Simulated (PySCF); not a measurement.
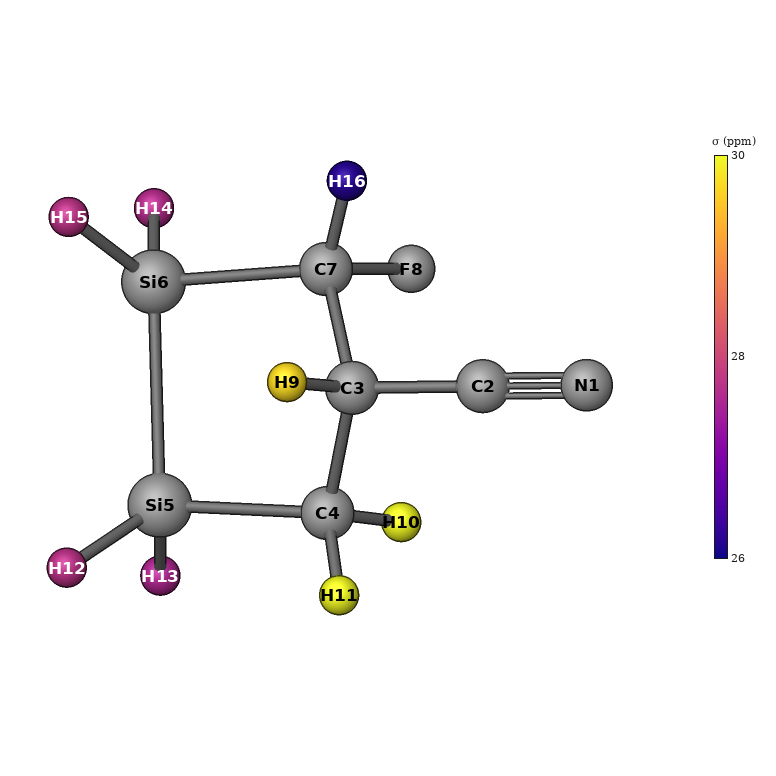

Atoms are coloured by their isotropic NMR shieldings (H only, the others grey). Computed geometry: GFN2-xTB optimisation. No frequency run is at hand to confirm it as a minimum. Method: GIAO PBE0/pcSseg-1 NMR shielding, non-relativistic, gas phase (PySCF 2.14.0).

Give the isotropic NMR shieldings of the H atoms atom by atom.

```csv
atom,σ (ppm)
H9,29.71
H10,29.97
H11,29.97
H12,27.75
H13,27.58
H14,27.67
H15,27.76
H16,26.17
```

The geometry is semi-empirical. Around Si such bond lengths and angles can be off by a tenth of an ångström or more and by several degrees, and values that hang on the shape move with them.

Timing: the PBE0/pcSseg-1 NMR shielding run behind this (16 atoms in its input) needed 47 s (wall time) on one thread of Intel Xeon Platinum 8488C, with a peak memory of 0.85 GiB. The host was shared with other jobs.
